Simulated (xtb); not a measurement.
SnNH3ClF: energy and gradient calculation

- system: SnNH3ClF
- method: GFN-FF (xtb 6.7.1)

The geometry comes from this level: PBE0-D4/def2-TZVP.

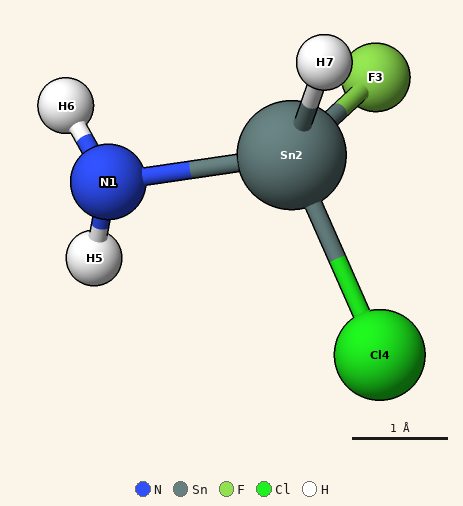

*The structure (ball-and-stick view, seen at a tilt; atoms are numbered from 1 in the order of the input). Sticks mark near contacts.*

Input file (coord)
```
$coord
     -1.224731501370      2.102320313646      0.556146398477  n
      0.958847035635     -0.946374843213      0.150611172133  sn
      1.832278450437     -1.389704592050     -3.342736541851  f
     -1.545040079494     -4.366590156173      1.157457251333  cl
     -3.035467073986      1.775019748861      0.032125344119  h
     -0.592429140070      3.638289707742     -0.393629951760  h
      3.722382520288     -0.941461555289      1.753665843653  h
$end
```

File xcontrol
```
$chrg 0
$spin 0
$end
```

Launch command:
```bash
xtb coord -I xcontrol --grad --gfnff --parallel 1 | tee xtb.out
```

The program's output
```
* xtb version 6.7.1
   ID    Z sym.   atoms
    1    7 n      1
    2   50 sn     2
    3    9 f      3
    4   17 cl     4
    5    1 h      5-7

           -------------------------------------------------
          |                Calculation Setup                |
           -------------------------------------------------

          program call               : xtb coord -I xcontrol --grad --gfnff --parallel 1
          coordinate file            : coord
          omp threads                :                     1

          ==================== Thresholds ====================
          CN  :   150.00000
          rep :   500.00000
          disp:  2500.00000
          HB1 :   250.00000
          HB2 :   450.00000

          Pauling EN used:
          Z : 1  EN :  2.20
          Z : 7  EN :  3.04
          Z : 9  EN :  3.98
          Z :17  EN :  3.16
          Z :50  EN :  1.96
          electric field strengths (au): 0.000

           -------------------------------------------------
          |           Force Field Initialization            |
           -------------------------------------------------

          distances ...
          ----------------------------------------
          generating topology and atomic info file ...
          pair mat ...
          computing topology distances matrix with Floyd-Warshall algo ...
          making topology EEQ charges ...
          #fragments for EEQ constrain: 1
          ----------------------------------------
          generating topology and atomic info file ...
          pair mat ...
          computing topology distances matrix with Floyd-Warshall algo ...
          making topology EEQ charges ...
          #fragments for EEQ constrain: 1
          rings ...
          # BATM   12
          # H in HB   3

  atom   neighbors  erfCN metchar sp-hybrid imet pi  qest     coordinates
    1  n       3    2.78   0.00         2    0    0  -0.328   -1.224732    2.102320    0.556146
    2  sn      4    3.49   0.02         3    0    0   0.400    0.958847   -0.946375    0.150611
    3  f       1    0.97   0.00         0    0    0  -0.305    1.832278   -1.389705   -3.342737
    4  cl      1    0.97   0.00         0    0    0  -0.119   -1.545040   -4.366590    1.157457
    5  h       1    0.99   0.01         0    0    0   0.164   -3.035467    1.775020    0.032125
    6  h       1    0.99   0.01         0    0    0   0.164   -0.592429    3.638290   -0.393630
    7  h       1    0.96   0.01         0    0    0   0.024    3.722383   -0.941462    1.753666

          #atoms :   7
          #bonds :   6
          #angl  :   9
          #tors  :   7
          #nmol  :   1
          #optfrag :   1
           -------------------------------------------------
          |                   G F N - F F                   |
          |          A general generic force-field          |
          |                  Version 1.0.3                  |
           -------------------------------------------------
          Number of HB bonds (bound hydrogen)     30
          Number of HB bonds (unbound hydrogen)   24
          Number of XB bonds                      0

 E+G (total)                   0 d,  0 h,  0 min,  0.000 sec
 distance/D3 list               ...        0 min,  0.000 sec (  1.085%)
 non bonded repulsion           ...        0 min,  0.000 sec ( 15.531%)
 dCN                            ...        0 min,  0.000 sec (  4.124%)
 EEQ energy and q               ...        0 min,  0.000 sec (  8.283%)
 D3                             ...        0 min,  0.000 sec ( 11.959%)
 EEQ gradient                   ...        0 min,  0.000 sec (  5.239%)
 bonds                          ...        0 min,  0.000 sec (  7.923%)
 bend and torsion               ...        0 min,  0.000 sec ( 14.299%)
 bonded ATM                     ...        0 min,  0.000 sec (  3.942%)
 HB/XB (incl list setup)        ...        0 min,  0.000 sec ( 21.832%)

         :::::::::::::::::::::::::::::::::::::::::::::::::::::
         ::                     SUMMARY                     ::
         :::::::::::::::::::::::::::::::::::::::::::::::::::::
         :: total energy              -0.643081884972 Eh    ::
         :: gradient norm              0.039976319124 Eh/a0 ::
         ::.................................................::
         :: bond energy               -0.621746596662 Eh    ::
         :: angle energy               0.004420217624 Eh    ::
         :: torsion energy             0.001474893163 Eh    ::
         :: repulsion energy           0.045841915002 Eh    ::
         :: electrostat energy        -0.070256848328 Eh    ::
         :: dispersion energy         -0.002776646155 Eh    ::
         :: HB energy                 -0.000000556159 Eh    ::
         :: XB energy                  0.000000000000 Eh    ::
         :: bonded atm energy         -0.000038263456 Eh    ::
         :: external energy            0.000000000000 Eh    ::
         :: add. restraining           0.000000000000 Eh    ::
         :: total charge               0.000000000000 e     ::
         :::::::::::::::::::::::::::::::::::::::::::::::::::::

           -------------------------------------------------
          |                Property Printout                |
           -------------------------------------------------

molecular dipole:
                 x           y           z       tot (Debye)
 q only:       -0.029       0.743       0.619       2.460

           -------------------------------------------------
          | TOTAL ENERGY               -0.643081884972 Eh   |
          | GRADIENT NORM               0.039976319124 Eh/α |
           -------------------------------------------------
########################################################################
[WARNING] Runtime exception occurred
-1- gfnff_setup: Could not read topology file.
########################################################################

------------------------------------------------------------------------
------------------------------------------------------------------------
 total:
 *  cpu-time:     0 d,  0 h,  0 min,  0.002 sec
 * ratio c/w:     0.999 speedup
 SCF:
 *  cpu-time:     0 d,  0 h,  0 min,  0.000 sec
 * ratio c/w:     0.995 speedup
```

Standard error
```
normal termination of xtb
```

Key numbers

| quantity | value |
| --- | --- |
| outcome | converged |
| total energy | −0.643082 hartree |
| dispersion energy | −0.002777 hartree |
| largest force | 1.494 eV/Å |
| dipole moment | 2.46 D |
| hardware | 1 thread of Intel Xeon (Granite Rapids), 96 GiB of memory available, shared host |
| peak memory | 0.068 GiB |
